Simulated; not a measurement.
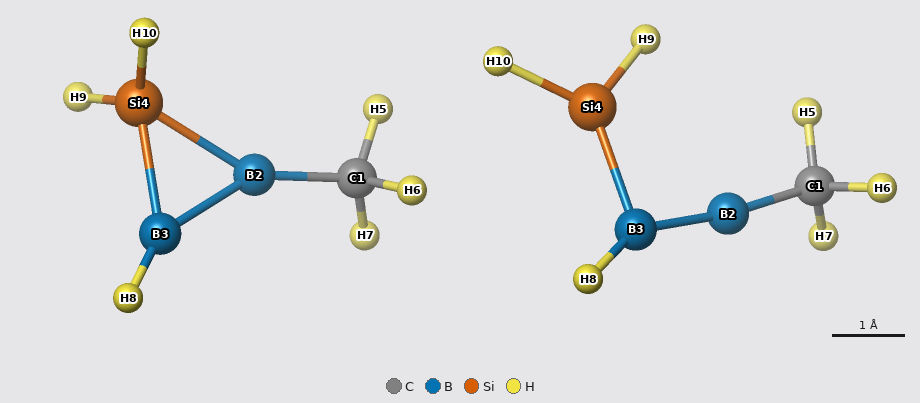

Two geometries of CH6B2Si (coarse preliminary run), drawn at one scale. One is the start of a relaxation, the other its converged end. The picture is a ball-and-stick view, seen at a tilt.

Computed with RKS PBE-D4/def2-SVP. Settings: force threshold 0.03 eV/Å; at most 200 steps.

**Which of the two is the end point?**

The right one is the relaxed one. The start comes from a force field. After 14 accepted moves (15 points after the start) the energy has fallen by 2.120 eV. Largest force component: 2.4 eV/Å at the start, 0.011 eV/Å at the end. The line search rejected the trial step at point 14 of the run, counted from 0. The largest move after the best rigid fit is that of H9, 1.77 Å. Largest moves by element: H 1.77 Å, B 0.60 Å, C 0.19 Å, Si 0.16 Å. Near-neighbour distances that change, for instance: B2–Si4 1.920 → 2.415 Å, B2–B3 1.766 → 1.542 Å, Si4–H10 1.393 → 1.510 Å, B3–H8 1.163 → 1.206 Å. Bond angles that change, for instance: B2–B3–Si4 62.6° → 88.4°, C1–B2–B3 148.1° → 173.1°, Si4–B3–H8 144.4° → 121.6°.

Time and hardware: the run behind this (10 atoms in its input) needed 22 s on 2 threads of Arm Neoverse V2. The command was `dft run in.yaml --threads 2 --pin off --events-out ev --progress --plain --max-ram 4352MiB`. The host was shared with other jobs. The program was a development build.
